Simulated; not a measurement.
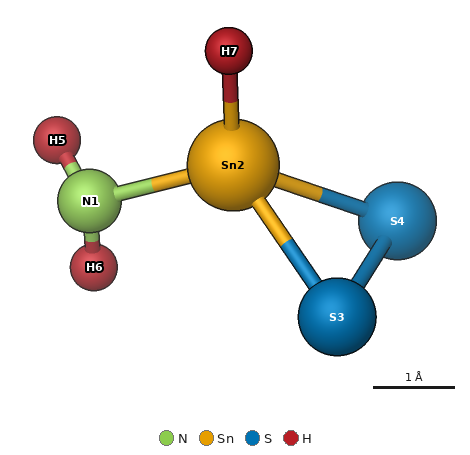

The structure as given in the input (ball-and-stick view, seen at a tilt; atoms are numbered from 1 in the order of the input). Sticks mark near contacts.

**SnNH$_{3}$S$_{2}$: single-point calculation**

- system: SnNH$_{3}$S$_{2}$, SMILES [NH2][SnH]1[S][S]1
- method: MP2/def2-TZVP, RHF, core potentials def2-TZVP

The geometry was optimised with revPBE0-D4/x2c-SVPall.

### Input file
```yaml
crystal:
  periodic: [false, false, false]
  atoms:
    - {symbol: N, position_ang: [-0.870695, 1.193787, 0.006164]}
    - {symbol: Sn, position_ang: [0.652639, -0.137414, -0.004625]}
    - {symbol: S, position_ang: [0.399659, -1.960890, 1.515399]}
    - {symbol: S, position_ang: [0.277803, -2.421532, -0.665300]}
    - {symbol: H, position_ang: [-0.915411, 1.780270, -0.826128]}
    - {symbol: H, position_ang: [-1.773708, 0.734204, 0.117427]}
    - {symbol: H, position_ang: [2.153812, 0.605316, -0.273859]}
basis:
  gaussian:
    orbitals: def2-TZVP
correlation:
  method: mp2
output: {orbitals: {seedname: orbitals}}
```

Command:
```bash
dft run run.yaml --threads 1 --pin off --max-ram 2610MiB --events-out events.jsonl --progress --plain --runs-dir runs
```

### The program's output
```
Functional definition: HF
  name "HF"
  exchange = exact_x
  correlation = 0
1260 factors; integrals over basis functions are off by at most 1.3e-3 eV
mean field evaluation 1: about -28967.6624 eV, gradient 3.6e1 eV
mean field evaluation 2: about -28967.9588 eV, gradient 3.7e1 eV
mean field evaluation 4: about -28971.0746 eV, gradient 3.1e0 eV
mean field evaluation 8: about -28971.1283 eV, gradient 3.5e-1 eV
mean field evaluation 16: about -28971.1294 eV, gradient 2.3e-6 eV
mean field -28971.12939443 eV, -1064.6693679086 hartree, gradient 2.3e-6 eV, S^2 0.000000; 0 other end points of the search recorded, 0 dependent functions left out
15 core orbitals not correlated: weight in the atoms' cores, before any rotation towards them, 1.000 or more for the frozen orbitals, at most 0.000 for the correlated occupied ones
reference -28971.12939443 eV, -1064.6693679086 hartree; 17, 17 occupied and 141, 141 virtual orbitals, 1260 factors
second order -23.59073945 eV of doubles, -0.00000000 eV of singles
Total energy: -28994.72013388 eV, -1065.5363115930 hartree
```

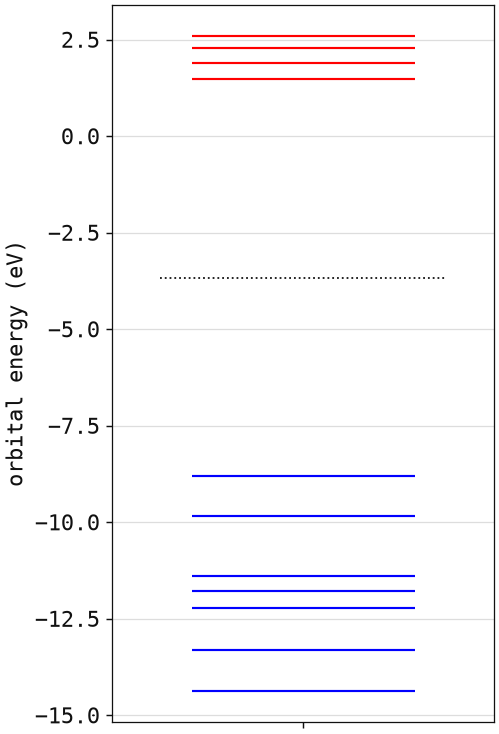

Orbital energies near the frontier (SCF reference); the dotted line parts filled from empty levels, and levels within 0.02 eV of each other stand side by side. Highest filled −8.81 eV, lowest empty 1.48 eV, 10.29 eV apart.

### Key numbers

| quantity | value |
| --- | --- |
| outcome | converged |
| total energy | −1065.536312 hartree |
| SCF energy | −1064.669368 hartree |
| MP2 energy | −1065.536312 hartree |
| correlation energy | −0.866944 hartree |
| basis functions | 173 |
| SCF solution under orbital rotations | stable |
| HOMO of the SCF reference | −8.81 eV |
| LUMO of the SCF reference | 1.48 eV |
| hardware | 1 thread of Intel Xeon (Granite Rapids), 64 GiB of memory available, shared host |
| wall time | 4.8 s |
| peak memory | 0.36 GiB |
